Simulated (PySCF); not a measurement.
# C8H12SSi (SMILES CC(=S)C1=C[SiH2]C=CCC1): what the fields show

Input file:

```
{"job": {"kind": "nmr", "xc": "PBE0", "basis": "pcSseg-1"}, "charge": 0, "multiplicity": 1}
C     -2.939717    -0.541445    -0.330754
C     -2.104938     0.696765    -0.391068
S     -2.855445     2.149753    -0.237765
C     -0.670789     0.594727    -0.587208
C      0.127640     1.668962    -0.456389
Si     1.998960     1.575790    -0.585506
C      2.573581     0.095648     0.425170
C      1.905192    -1.003877     0.754509
C      0.525528    -1.426623     0.346566
C     -0.057824    -0.746714    -0.898297
H     -3.005473    -0.998545    -1.319603
H     -2.513487    -1.274851     0.352502
H     -3.946782    -0.290607    -0.006373
H     -0.340969     2.613466    -0.212815
H      2.567699     2.794423    -0.001040
H      2.409953     1.451829    -1.993269
H      3.576138     0.184250     0.828514
H      2.380436    -1.729273     1.409817
H     -0.142329    -1.268600     1.201759
H      0.558020    -2.506777     0.171346
H     -0.797910    -1.409476    -1.346257
H      0.742105    -0.609436    -1.628121
```

Command:

```sh
OMP_NUM_THREADS=1 python probes_run.py task.json out
```

Geometry: GFN2-xTB.

Method: PBE0/pcSseg-1, SCF density, gas phase, non-relativistic (PySCF 2.14.0).

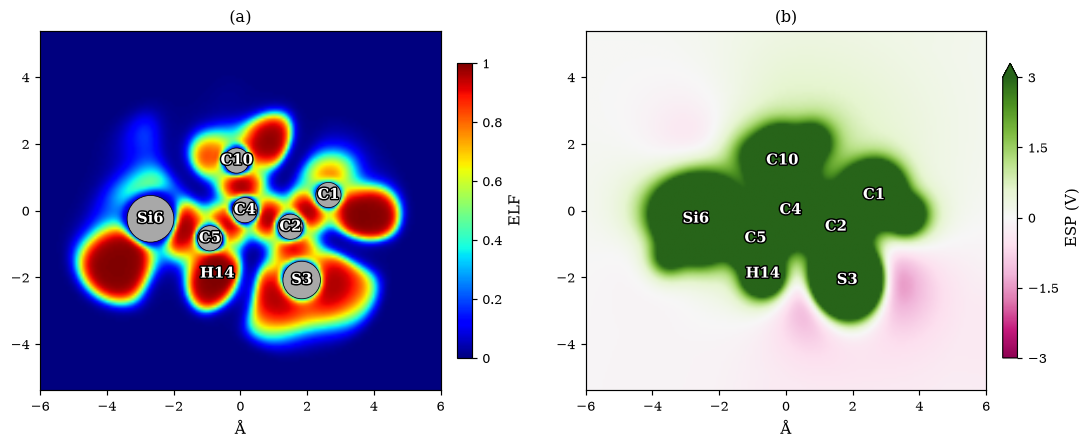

Figure 1. (a) electron localisation function; (b) electrostatic potential on the plane of atoms C2, C4 and C10. Grey discs cover the atomic cores in the ELF map.

Q: What does the map show?

A:
- Atoms in the plane: C, S, Si and H.
- C–C (1.34 Å): the ELF peaks at about 0.95 between the atoms; a multiple bond.
- C–S (1.64 Å): the ELF peaks at about 0.90 between the atoms (localised, covalent bonding).
- C–Si (1.88 Å): the ELF peaks at about 0.95 between the atoms (localised, covalent bonding).
- C–H (1.08 Å): the ELF climbs to about 1 towards the hydrogen, as it does in any bond to H: an ordinary covalent bond to hydrogen.
- C–C (1.45 Å): the ELF peaks at about 0.95 between the atoms; localised, covalent bonding.
- The ELF also peaks beside S3, away from the bonds: lone-pair regions.
- In this plane, outside the dense part of the molecule, the potential is most negative (−1.4 V) near S3.

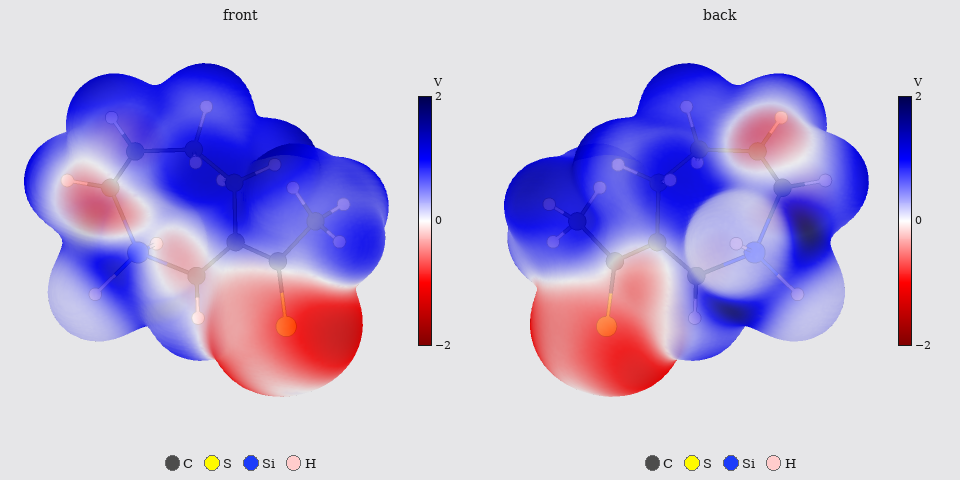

Figure 2. The electrostatic potential painted on the density surface at 0.004 e/bohr³, seen from the front and from behind; the colour scale runs from red (negative) to blue (positive).

Q: Describe the electrostatic potential map.

A: The most negative region (about −1.3 V) lies over S3, the most positive (about +1.7 V) over Si6.

Q: What dipole moment does the calculation give?

A: Its dipole moment is 3.44 D.

Cost: the PBE0/pcSseg-1 NMR shielding run behind this (22 atoms in its input) took 85 s of wall time on one thread of Arm Neoverse V2, with a peak memory of 1.2 GiB. The host was shared with other jobs.
